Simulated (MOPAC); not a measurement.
# One shape, several levels: CH6BrGeN (SMILES [CH3][GeH]([NH2])[Br])

Aim: a comparison of 4 runs (AM1, PM6, PM6-D3H4, PM7) of CH6BrGeN. 

The calculation is run with MOPAC 23.2.5.

3 further runs of the same task are left out: 1 that didn't finish, 2 set aside as unsound or not needed.

## (1) The molecule

The species is CH6BrGeN (10 atoms), meant as a singlet with charge 0. SMILES: `[CH3][GeH]([NH2])[Br]`. Geometry: a GFN2-xTB relaxation, a rough one for these elements and not checked as a minimum. This is one conformer, not always the lowest.

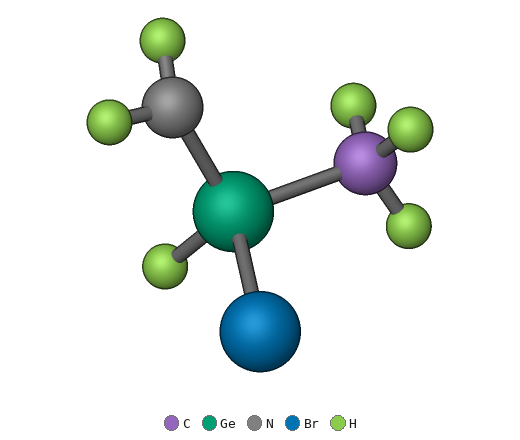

The structure, seen from a chosen angle (carbon purple, germanium teal, nitrogen grey, bromine blue, hydrogen green).

## (2) Energy and gradient at AM1 (run 1)

The input, calc.mop:

```
AM1 DISP GRADIENTS BONDS 1SCF AUX(PRECISION=6) THREADS=1
gradient of CH6BrGeN

C -0.982840 1 1.077100 1 -0.400320 1
Ge -0.155380 1 -0.646810 1 0.076140 1
N 1.569500 1 -0.361400 1 0.557100 1
Br 0.030620 1 -1.967220 1 -1.775690 1
H -0.365480 1 1.583480 1 -1.139350 1
H -1.069000 1 1.716240 1 0.473610 1
H -1.975720 1 0.934200 1 -0.818820 1
H -0.976030 1 -1.495370 1 1.053200 1
H 1.746470 1 0.316040 1 1.282220 1
H 2.177860 1 -1.156260 1 0.691920 1
```

Command:

```bash
$ mopac calc.mop
```

calc.out:

```text
MOPAC v23.2.5
AM1 CALCULATION RESULTS
[...]
           Empirical Formula: C H6 N Ge Br  =    10 atoms
      MOLECULAR POINT GROUP   :   C1
[...]
     SCF FIELD WAS ACHIEVED
[...]
                              SUM =        -25.22695 KCAL/MOL = FINAL HEAT OF FORMATION
          TOTAL ENERGY            =       -854.62615 EV
          ELECTRONIC ENERGY       =      -2317.88539 EV
          CORE-CORE REPULSION     =       1463.25924 EV
          COSMO AREA              =        131.56 SQUARE ANGSTROMS
          COSMO VOLUME            =        124.06 CUBIC ANGSTROMS
          GRADIENT NORM           =         68.85418          =       21.77360 PER ATOM
          IONIZATION POTENTIAL    =         10.114977 EV
          HOMO LUMO ENERGIES (EV) =        -10.115 -0.896
          NO. OF FILLED LEVELS    =         13
          MOLECULAR WEIGHT        =        184.5591         POINT GROUP:  C1
[...]
 DIPOLE           X         Y         Z       TOTAL
 POINT-CHG.    -0.954     0.805     2.398     2.704
 HYBRID         0.486     0.534     0.831     1.100
 SUM           -0.468     1.339     3.229     3.527
[...]
 * JOB ENDED NORMALLY *
[...]
```

Wall time 0.04 s (1 thread of Arm Neoverse N1, shared host).

## (3) Energy and forces at PM6 (run 2)

The input, calc.mop:

```
PM6 1SCF BONDS GRADIENTS DISP AUX(PRECISION=6) THREADS=1
CH6BrGeN, PM6

C     -0.982840 1     1.077100 1    -0.400320 1
Ge    -0.155380 1    -0.646810 1     0.076140 1
N      1.569500 1    -0.361400 1     0.557100 1
Br     0.030620 1    -1.967220 1    -1.775690 1
H     -0.365480 1     1.583480 1    -1.139350 1
H     -1.069000 1     1.716240 1     0.473610 1
H     -1.975720 1     0.934200 1    -0.818820 1
H     -0.976030 1    -1.495370 1     1.053200 1
H      1.746470 1     0.316040 1     1.282220 1
H      2.177860 1    -1.156260 1     0.691920 1
```

Command:

```bash
$ mopac calc.mop
```

calc.out:

```text
MOPAC v23.2.5
PM6 CALCULATION RESULTS
[...]
           Empirical Formula: C H6 N Ge Br  =    10 atoms
      MOLECULAR POINT GROUP   :   C1
[...]
     SCF FIELD WAS ACHIEVED
[...]
                              SUM =        -16.44296 KCAL/MOL = FINAL HEAT OF FORMATION
          TOTAL ENERGY            =       -692.88873 EV
          ELECTRONIC ENERGY       =      -2115.82669 EV
          CORE-CORE REPULSION     =       1422.93796 EV
          COSMO AREA              =        131.56 SQUARE ANGSTROMS
          COSMO VOLUME            =        124.06 CUBIC ANGSTROMS
          GRADIENT NORM           =         38.08738          =       12.04429 PER ATOM
          IONIZATION POTENTIAL    =          9.316032 EV
          HOMO LUMO ENERGIES (EV) =         -9.316 -0.577
          NO. OF FILLED LEVELS    =         13
          MOLECULAR WEIGHT        =        184.5591         POINT GROUP:  C1
[...]
 DIPOLE           X         Y         Z       TOTAL
 POINT-CHG.    -1.417     1.253     3.025     3.567
 HYBRID         0.456    -0.255     0.281     0.593
 SUM           -0.961     0.998     3.305     3.584
[...]
 * JOB ENDED NORMALLY *
[...]
```

Wall time 0.04 s (1 thread of Arm Neoverse N1, shared host).

## (4) Energy and gradient at PM6-D3H4 (run 3)

The input, input.mop:

```
PM6-D3H4 1SCF BONDS GRADIENTS DISP THREADS=1 AUX(PRECISION=6)
CH6BrGeN charge 0

C     -0.982840 1     1.077100 1    -0.400320 1
Ge    -0.155380 1    -0.646810 1     0.076140 1
N      1.569500 1    -0.361400 1     0.557100 1
Br     0.030620 1    -1.967220 1    -1.775690 1
H     -0.365480 1     1.583480 1    -1.139350 1
H     -1.069000 1     1.716240 1     0.473610 1
H     -1.975720 1     0.934200 1    -0.818820 1
H     -0.976030 1    -1.495370 1     1.053200 1
H      1.746470 1     0.316040 1     1.282220 1
H      2.177860 1    -1.156260 1     0.691920 1
```

Command:

```bash
$ mopac input.mop
```

input.out:

```text
MOPAC v23.2.5
PM6-D3H4 CALCULATION RESULTS
[...]
           Empirical Formula: C H6 N Ge Br  =    10 atoms
      MOLECULAR POINT GROUP   :   C1
[...]
     SCF FIELD WAS ACHIEVED
[...]
                              SUM =         -8.44676 KCAL/MOL = FINAL HEAT OF FORMATION
          TOTAL ENERGY            =       -692.88873 EV
          ELECTRONIC ENERGY       =      -2115.82669 EV
          CORE-CORE REPULSION     =       1422.93796 EV
          COSMO AREA              =        131.56 SQUARE ANGSTROMS
          COSMO VOLUME            =        124.06 CUBIC ANGSTROMS
          GRADIENT NORM           =         50.66714          =       16.02236 PER ATOM
          IONIZATION POTENTIAL    =          9.316032 EV
          HOMO LUMO ENERGIES (EV) =         -9.316 -0.577
          NO. OF FILLED LEVELS    =         13
          MOLECULAR WEIGHT        =        184.5591         POINT GROUP:  C1
[...]
 DIPOLE           X         Y         Z       TOTAL
 POINT-CHG.    -1.417     1.253     3.025     3.567
 HYBRID         0.456    -0.255     0.281     0.593
 SUM           -0.961     0.998     3.305     3.584
[...]
 * JOB ENDED NORMALLY *
[...]
```

Wall time 0.04 s (1 thread of Arm Neoverse N1, shared host).

## (5) Energy and forces at PM7 (run 4)

The input, job.mop:

```
PM7 1SCF DISP GRADIENTS BONDS AUX(PRECISION=9) THREADS=1
CH6BrGeN, PM7

C -0.982840 1 1.077100 1 -0.400320 1
Ge -0.155380 1 -0.646810 1 0.076140 1
N 1.569500 1 -0.361400 1 0.557100 1
Br 0.030620 1 -1.967220 1 -1.775690 1
H -0.365480 1 1.583480 1 -1.139350 1
H -1.069000 1 1.716240 1 0.473610 1
H -1.975720 1 0.934200 1 -0.818820 1
H -0.976030 1 -1.495370 1 1.053200 1
H 1.746470 1 0.316040 1 1.282220 1
H 2.177860 1 -1.156260 1 0.691920 1
```

Command:

```bash
$ mopac job.mop
```

job.out:

```text
MOPAC v23.2.5
PM7 CALCULATION RESULTS
[...]
           Empirical Formula: C H6 N Ge Br  =    10 atoms
      MOLECULAR POINT GROUP   :   C1
[...]
     SCF FIELD WAS ACHIEVED
[...]
                              SUM =        -10.75554 KCAL/MOL = FINAL HEAT OF FORMATION
          TOTAL ENERGY            =       -701.03287 EV
          ELECTRONIC ENERGY       =      -2071.36052 EV
          CORE-CORE REPULSION     =       1370.32765 EV
          COSMO AREA              =        131.56 SQUARE ANGSTROMS
          COSMO VOLUME            =        124.06 CUBIC ANGSTROMS
          GRADIENT NORM           =         53.77853          =       17.00626 PER ATOM
          IONIZATION POTENTIAL    =          9.153130 EV
          HOMO LUMO ENERGIES (EV) =         -9.153 -1.116
          NO. OF FILLED LEVELS    =         13
          MOLECULAR WEIGHT        =        184.5591         POINT GROUP:  C1
[...]
 DIPOLE           X         Y         Z       TOTAL
 POINT-CHG.    -2.012     1.074     2.516     3.396
 HYBRID         0.548    -0.050     0.859     1.020
 SUM           -1.464     1.024     3.375     3.819
[...]
 * JOB ENDED NORMALLY *
[...]
```

Wall time 0.04 s (1 thread of Arm Neoverse N1, shared host).

## (6) All runs side by side

```csv
run,level,heat of formation (kcal/mol),dipole moment (D),HOMO energy (eV),LUMO energy (eV),wall time
1,AM1,-25.23,3.53,-10.12,-0.90,0.04 s
2,PM6,-16.44,3.58,-9.32,-0.58,0.04 s
3,PM6-D3H4,-8.45,3.58,-9.32,-0.58,0.04 s
4,PM7,-10.76,3.82,-9.15,-1.12,0.04 s
```

## (7) Results

```
                                        quantity           value
                             run 4: total energy    -25.76248 Eh
                            run 4: dipole moment          3.82 D
                              run 4: HOMO energy        -9.15 eV
                              run 4: LUMO energy        -1.12 eV
                            run 4: HOMO–LUMO gap         8.04 eV
                        run 4: dispersion energy    -2.36 kJ/mol
run 4: heat of formation at this unrelaxed shape  -10.8 kcal/mol
                 run 4: largest force on an atom      1.581 eV/Å
```

The dipole moment (its size) runs from 3.53 D (AM1) to 3.82 D (PM7). The HOMO–LUMO gap runs from 8.04 eV (PM7) to 9.22 eV (AM1). Force-field and semi-empirical energies have zeros of their own, so their totals don't compare. All runs together took 0.16 s, the longest 0.04 s.
